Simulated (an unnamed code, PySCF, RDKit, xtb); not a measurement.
# C5H9FSi2: which of the isomers drawn lies lowest?, part 3 of 3

Which of a sample of isomers of C5H9FSi2 is the most stable in the gas at 298.15 K, and what are its properties? The sample is small against all isomers, and the most stable one of this formula need not be in it.

xtb, the unnamed code and PySCF; isolated molecules. Earlier steps stand in the parts before.

## 14. Electronic excitations (TD-PBE0/def2-SVPD)

An in-house driver calls PySCF's response routines at TD-PBE0/def2-SVPD; it has no typed input.

Standard output:

```text
coarse grid: 15344 points
cycle   1  E = -873.6249905016  dE =  6.909e-01  |g| = 6.852e-01  |ddm| = 7.535e+00
cycle   2  E = -873.5517604583  dE =  7.323e-02  |g| = 9.230e-01  |ddm| = 2.352e+00
cycle   3  E = -873.7249984480  dE = -1.732e-01  |g| = 1.570e-01  |ddm| = 1.144e+00
cycle   4  E = -873.7299906408  dE = -4.992e-03  |g| = 6.615e-02  |ddm| = 2.901e-01
cycle   5  E = -873.7309831552  dE = -9.925e-04  |g| = 2.424e-02  |ddm| = 1.126e-01
cycle   6  E = -873.7311118829  dE = -1.287e-04  |g| = 4.435e-03  |ddm| = 3.410e-02
cycle   7  E = -873.7311169339  dE = -5.051e-06  |g| = 1.152e-03  |ddm| = 1.018e-02
final grid: 139848 points
cycle   8  E = -873.8448938341  dE = -2.179e-05  |g| = 7.357e-03  |ddm| = 1.076e-01
cycle   9  E = -873.8448856005  dE =  8.234e-06  |g| = 9.285e-03  |ddm| = 2.115e-02
cycle  10  E = -873.8449082170  dE = -2.262e-05  |g| = 1.078e-03  |ddm| = 1.181e-02
cycle  11  E = -873.8449084708  dE = -2.538e-07  |g| = 2.786e-04  |ddm| = 1.851e-03
cycle  12  E = -873.8449084863  dE = -1.545e-08  |g| = 1.443e-04  |ddm| = 5.358e-04
cycle  13  E = -873.8449084914  dE = -5.140e-09  |g| = 3.483e-05  |ddm| = 2.379e-04
cycle  14  E = -873.8449084917  dE = -2.633e-10  |g| = 7.294e-06  |ddm| = 5.526e-05
converged SCF energy = -873.8449084917

Static polarisability (au): isotropic 110.820, principal 89.343 90.003 153.115

Singlet excitations
state   eV       nm        f      main configurations
  1   5.7104    217.1   0.00064   H->L 0.74, H-1->L+1 0.11
  2   5.9518    208.3   0.02510   H-1->L 0.54, H->L+1 0.30
  3   5.9819    207.3   0.00406   H-1->L+1 0.64, H->L 0.15, H-1->L+2 0.12
  4   6.5262    190.0   0.00679   H->L+2 0.62, H->L+1 0.27
  5   6.5616    189.0   0.00003   H-1->L+2 0.73, H-1->L+1 0.16
  6   6.8430    181.2   0.00132   H-2->L 0.85
  7   7.0318    176.3   0.22178   H->L+3 0.47, H->L+1 0.17, H->L+2 0.12
  8   7.0675    175.4   0.00375   H-1->L+3 0.95

Triplet excitations (Tamm-Dancoff, eV): 4.7308 5.1589 5.1763
```

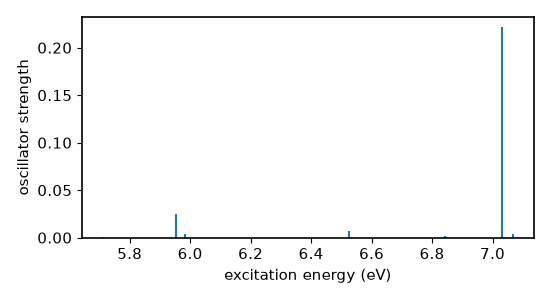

Vertical excitations as sticks.

The roots found:

| excited state | energy (eV) | strength |
| --- | --- | --- |
| 1 | 5.710 | 0.0006 |
| 2 | 5.952 | 0.0251 |
| 3 | 5.982 | 0.0041 |
| 4 | 6.526 | 0.0068 |
| 5 | 6.562 | 0.0000 |
| 6 | 6.843 | 0.0013 |
| 7 | 7.032 | 0.2218 |
| 8 | 7.067 | 0.0037 |

## 15. NMR shieldings (GIAO PBE0/pcSseg-1)

An in-house driver calls PySCF's response routines at GIAO PBE0/pcSseg-1; it has no typed input.

Standard output:

```text
coarse grid: 15344 points
cycle   1  E = -874.0100863383  dE =  7.447e-01  |g| = 7.325e-01  |ddm| = 4.004e+00
cycle   2  E = -873.9385546390  dE =  7.153e-02  |g| = 9.782e-01  |ddm| = 1.500e+00
cycle   3  E = -874.1176645192  dE = -1.791e-01  |g| = 1.550e-01  |ddm| = 8.952e-01
cycle   4  E = -874.1222520152  dE = -4.587e-03  |g| = 6.620e-02  |ddm| = 1.547e-01
cycle   5  E = -874.1232264231  dE = -9.744e-04  |g| = 2.483e-02  |ddm| = 5.902e-02
cycle   6  E = -874.1233538877  dE = -1.275e-04  |g| = 4.259e-03  |ddm| = 2.329e-02
cycle   7  E = -874.1233583239  dE = -4.436e-06  |g| = 1.184e-03  |ddm| = 5.814e-03
final grid: 139848 points
cycle   8  E = -874.1761944312  dE = -2.507e-05  |g| = 7.436e-03  |ddm| = 4.181e-02
cycle   9  E = -874.1761869970  dE =  7.434e-06  |g| = 9.192e-03  |ddm| = 1.482e-02
cycle  10  E = -874.1762086806  dE = -2.168e-05  |g| = 1.074e-03  |ddm| = 8.348e-03
cycle  11  E = -874.1762088998  dE = -2.192e-07  |g| = 4.153e-04  |ddm| = 1.163e-03
cycle  12  E = -874.1762089345  dE = -3.472e-08  |g| = 1.714e-04  |ddm| = 3.876e-04
cycle  13  E = -874.1762089417  dE = -7.178e-09  |g| = 3.376e-05  |ddm| = 1.582e-04
cycle  14  E = -874.1762089419  dE = -1.696e-10  |g| = 1.215e-05  |ddm| = 3.895e-05
converged SCF energy = -874.1762089419

GIAO shielding tensors (ppm)
atom      isotropic    diamagn.    paramagn.     s11        s22        s33       span
  0 C      177.992     251.351     -73.359    168.904    169.110    195.963     27.059
  1 C       69.479     274.701    -205.222    -24.226    -21.251    253.913    278.139
  2 C      100.394     256.693    -156.299     12.837     15.639    272.704    259.867
  3 C      174.581     263.444     -88.863    153.519    182.417    187.806     34.287
  4 C      174.562     263.832     -89.270    153.454    182.399    187.833     34.379
  5 F      342.220     465.305    -123.084    291.562    363.279    371.820     80.257
  6 Si     408.477     885.565    -477.088    382.397    420.325    422.709     40.312
  7 Si     331.882     877.054    -545.171    298.558    314.698    382.392     83.834
  8 H       29.236      28.613       0.624     24.344     27.418     35.947     11.603
  9 H       29.245      27.232       2.013     24.340     27.372     36.023     11.683
 10 H       29.233      29.420      -0.187     24.275     27.719     35.705     11.431
 11 H       26.659      30.311      -3.652     23.140     25.160     31.676      8.536
 12 H       30.337      35.341      -5.004     26.824     28.504     35.682      8.858
 13 H       30.339      29.999       0.340     26.075     27.073     37.869     11.794
 14 H       25.804      25.926      -0.122     22.364     23.888     31.160      8.796
 15 H       30.337      29.137       1.200     26.072     27.072     37.866     11.794
 16 H       30.335      34.664      -4.329     26.824     28.507     35.675      8.851
```

Isotropic shieldings (absolute, not shifts):

| atoms | shielding (ppm) |
| --- | --- |
| C1 | 178.0 |
| C2 | 69.5 |
| C3 | 100.4 |
| C4 | 174.6 |
| C5 | 174.6 |
| F6 | 342.2 |
| Si7 | 408.5 |
| Si8 | 331.9 |
| H9 | 29.24 |
| H10 | 29.24 |
| H11 | 29.23 |
| H12 | 26.66 |
| H13 | 30.34 |
| H14 | 30.34 |
| H15 | 25.80 |
| H16 | 30.34 |
| H17 | 30.34 |

## 16. The cation at the same geometry (PBE0/def2-SVPD)

Contents of input.yaml:

```yaml
crystal:
  periodic: [false, false, false]
  atoms:
    - symbol: C
      position_ang: [-1.202289, -0.544929, -2.338742]
    - symbol: C
      position_ang: [-0.620270, 0.031405, -1.135245]
    - symbol: C
      position_ang: [-0.134732, 0.516213, -0.126432]
    - symbol: C
      position_ang: [0.807951, -0.025567, 2.836041]
    - symbol: C
      position_ang: [2.529582, 1.408531, 1.309108]
    - symbol: F
      position_ang: [3.672679, -0.740685, 2.986936]
    - symbol: Si
      position_ang: [0.627931, 1.204284, 1.380640]
    - symbol: Si
      position_ang: [2.615973, 0.506454, 2.966794]
    - symbol: H
      position_ang: [-2.200148, -0.966252, -2.133629]
    - symbol: H
      position_ang: [-1.313338, 0.216006, -3.128635]
    - symbol: H
      position_ang: [-0.569167, -1.354896, -2.736721]
    - symbol: H
      position_ang: [-0.066856, 2.460370, 1.777511]
    - symbol: H
      position_ang: [0.727199, -1.063666, 2.470162]
    - symbol: H
      position_ang: [0.152054, 0.086097, 3.711005]
    - symbol: H
      position_ang: [2.938573, 1.365973, 4.137918]
    - symbol: H
      position_ang: [2.953325, 2.419400, 1.226384]
    - symbol: H
      position_ang: [2.949409, 0.787333, 0.499205]
basis:
  gaussian:
    orbitals: def2-SVPD
total_charge: 1
magnetization:
  spin_polarized: true
  initial_magnetization: 1
hamiltonian:
  xc: {name: PBE0}
```

Started as:

```bash
dft run input.yaml --threads 4 --pin off --max-ram 7830MiB --events-out events.jsonl --progress --plain --runs-dir runs
```

Standard output (excerpt; [...] marks lines left out):

```text
Warning: RAYON_NUM_THREADS=4 ignored (pool sized by the plan → 4); use --threads N
[... 2 set-up lines as earlier in the session ...]
[...]
2096 factors; their error is unknown
[...]
mean field -23769.22003031 eV, -873.5027247577 hartree, gradient 6.4e-6 eV, S^2 0.756669; 5 other end points of the search recorded, 0 dependent functions left out
reference -23769.22007886 eV, -873.5027265422 hartree; 38, 37 occupied and 205, 206 virtual orbitals, 2096 factors
Total energy: -23769.22007886 eV, -873.5027265422 hartree
```

It took 60 s on 4 threads of Arm Neoverse V1, shared host; peak memory 1.7 GiB.

Difference from the parent: 9.31 eV.

## 17. The anion at the same geometry (PBE0/def2-SVPD)

Contents of input.yaml:

```yaml
crystal:
  periodic: [false, false, false]
  atoms:
    - {symbol: C, position_ang: [-1.202289, -0.544929, -2.338742]}
    - {symbol: C, position_ang: [-0.620270, 0.031405, -1.135245]}
    - {symbol: C, position_ang: [-0.134732, 0.516213, -0.126432]}
    - {symbol: C, position_ang: [0.807951, -0.025567, 2.836041]}
    - {symbol: C, position_ang: [2.529582, 1.408531, 1.309108]}
    - {symbol: F, position_ang: [3.672679, -0.740685, 2.986936]}
    - {symbol: Si, position_ang: [0.627931, 1.204284, 1.380640]}
    - {symbol: Si, position_ang: [2.615973, 0.506454, 2.966794]}
    - {symbol: H, position_ang: [-2.200148, -0.966252, -2.133629]}
    - {symbol: H, position_ang: [-1.313338, 0.216006, -3.128635]}
    - {symbol: H, position_ang: [-0.569167, -1.354896, -2.736721]}
    - {symbol: H, position_ang: [-0.066856, 2.460370, 1.777511]}
    - {symbol: H, position_ang: [0.727199, -1.063666, 2.470162]}
    - {symbol: H, position_ang: [0.152054, 0.086097, 3.711005]}
    - {symbol: H, position_ang: [2.938573, 1.365973, 4.137918]}
    - {symbol: H, position_ang: [2.953325, 2.419400, 1.226384]}
    - {symbol: H, position_ang: [2.949409, 0.787333, 0.499205]}
basis:
  gaussian:
    orbitals: def2-SVPD
total_charge: -1
magnetization:
  spin_polarized: true
  initial_magnetization: 1
hamiltonian:
  xc: pbe0
scf:
  lower_state_search: "off"
```

Started as:

```bash
dft run input.yaml --threads 4 --pin off --max-ram 7830MiB --events-out events.jsonl --progress --plain --runs-dir runs
```

Standard output (excerpt; [...] marks lines left out):

```text
Warning: RAYON_NUM_THREADS=4 ignored (pool sized by the plan → 4); use --threads N
[... 2 set-up lines as earlier in the session ...]
[...]
2096 factors; their error is unknown
[...]
mean field -23777.37377529 eV, -873.8023693589 hartree, gradient 8.3e-6 eV, S^2 0.755911; 0 other end points of the search recorded, 0 dependent functions left out
reference -23777.37382614 eV, -873.8023712280 hartree; 39, 38 occupied and 204, 205 virtual orbitals, 2096 factors
Total energy: -23777.37382614 eV, -873.8023712280 hartree
Checks for a lower state left out: stability, starts, cluster_reference, orbital_swaps, neighbouring_geometries, increment
```

Wall time 11 s (4 threads of Arm Neoverse V1, shared host); peak memory 1 GiB.

Parent less the species with the added electron: -1.16 eV. The extra electron isn't bound at this geometry, so the number measures the basis, not the molecule.

## 18. The triplet at the same geometry (PBE0/def2-SVPD)

Contents of input.yaml:

```yaml
crystal:
  periodic: [false, false, false]
  atoms:
    - symbol: C
      position_ang: [-1.202289, -0.544929, -2.338742]
    - symbol: C
      position_ang: [-0.620270, 0.031405, -1.135245]
    - symbol: C
      position_ang: [-0.134732, 0.516213, -0.126432]
    - symbol: C
      position_ang: [0.807951, -0.025567, 2.836041]
    - symbol: C
      position_ang: [2.529582, 1.408531, 1.309108]
    - symbol: F
      position_ang: [3.672679, -0.740685, 2.986936]
    - symbol: Si
      position_ang: [0.627931, 1.204284, 1.380640]
    - symbol: Si
      position_ang: [2.615973, 0.506454, 2.966794]
    - symbol: H
      position_ang: [-2.200148, -0.966252, -2.133629]
    - symbol: H
      position_ang: [-1.313338, 0.216006, -3.128635]
    - symbol: H
      position_ang: [-0.569167, -1.354896, -2.736721]
    - symbol: H
      position_ang: [-0.066856, 2.460370, 1.777511]
    - symbol: H
      position_ang: [0.727199, -1.063666, 2.470162]
    - symbol: H
      position_ang: [0.152054, 0.086097, 3.711005]
    - symbol: H
      position_ang: [2.938573, 1.365973, 4.137918]
    - symbol: H
      position_ang: [2.953325, 2.419400, 1.226384]
    - symbol: H
      position_ang: [2.949409, 0.787333, 0.499205]
basis:
  gaussian:
    orbitals: def2-SVPD
magnetization:
  spin_polarized: true
  initial_magnetization: 2
hamiltonian:
  xc: {name: PBE0}
```

Started as:

```bash
dft run input.yaml --threads 4 --pin off --max-ram 7830MiB --events-out events.jsonl --progress --plain --runs-dir runs
```

Standard output (excerpt; [...] marks lines left out):

```text
Warning: RAYON_NUM_THREADS=4 ignored (pool sized by the plan → 4); use --threads N
[... 2 set-up lines as earlier in the session ...]
[...]
2096 factors; their error is unknown
[...]
mean field -23773.62848704 eV, -873.6647325546 hartree, gradient 8.3e-6 eV, S^2 2.007352; 4 other end points of the search recorded, 0 dependent functions left out
reference -23773.62853829 eV, -873.6647344381 hartree; 39, 37 occupied and 204, 206 virtual orbitals, 2096 factors
Total energy: -23773.62853829 eV, -873.6647344381 hartree
```

Run time: 45 s. Hardware: 4 threads of Arm Neoverse V1, shared host; peak memory 1.7 GiB.

It lies 4.90 eV above the singlet.

## 19. Results

The summary covers parts 1 to 3.

| quantity | value |
| --- | --- |
| lowest structure found | [CH3][C][C][SiH]1[CH2][SiH]([F])[CH2]1 ‡, singlet |
| next finalist | C=C[SiH2]C#C[Si@H](C)F, singlet, 7.9 kcal/mol higher in G |
| share at equilibrium, among the finalists | 100.0 % |
| funnel | 24 starts, 24 minima at GFN2-xTB, 9 screening runs, 3 relaxed, 3 ranked |
| dipole moment (PBE0/def2-SVPD) | 2.62 D |
| HOMO energy (PBE0/def2-SVPD) | -7.62 eV |
| LUMO energy (PBE0/def2-SVPD) | -0.26 eV |
| HOMO–LUMO gap (PBE0/def2-SVPD) | 7.37 eV |
| lowest excitation (TD-PBE0/def2-SVPD) | 5.71 eV (f = 0.001) |
| strongest of the states computed, same level | 7.03 eV (f = 0.222) |
| lowest triplet excitation, same level, Tamm-Dancoff | 4.73 eV |
| vertical ionisation energy | 9.31 eV |
| vertical electron affinity | -1.16 eV (unbound: the value depends on the basis) |
| vertical triplet less singlet | +4.90 eV |

The search ends on `[CH3][C][C][SiH]1[CH2][SiH]([F])[CH2]1` ‡. Among the finalists first place is clear (7.9 kcal/mol); structures outside the list aren't covered. HF/STO-3G, r2SCAN-D4/def2-SVP, B3LYP-D3(BJ)/def2-SVP, HF/def2-SVP and MP2/def2-SVP already put its bonding pattern lowest among the structures in one piece; GFN2-xTB favours the singlet C#C[C@@H]1CC[SiH2][Si@H]1F (c703a, not a finalist). 2 minima inside the window were never screened. The search is not exhaustive (a finite list of starts, one conformer a finalist), so a lower isomer can't be ruled out. Only 13 drawn patterns were tried, so whole families of isomers are missing, and the result ranks this sample alone.

‡ marks the bonded skeleton alone, with all bonds drawn single: no Lewis structure was assigned that passes a check against the bond lengths.
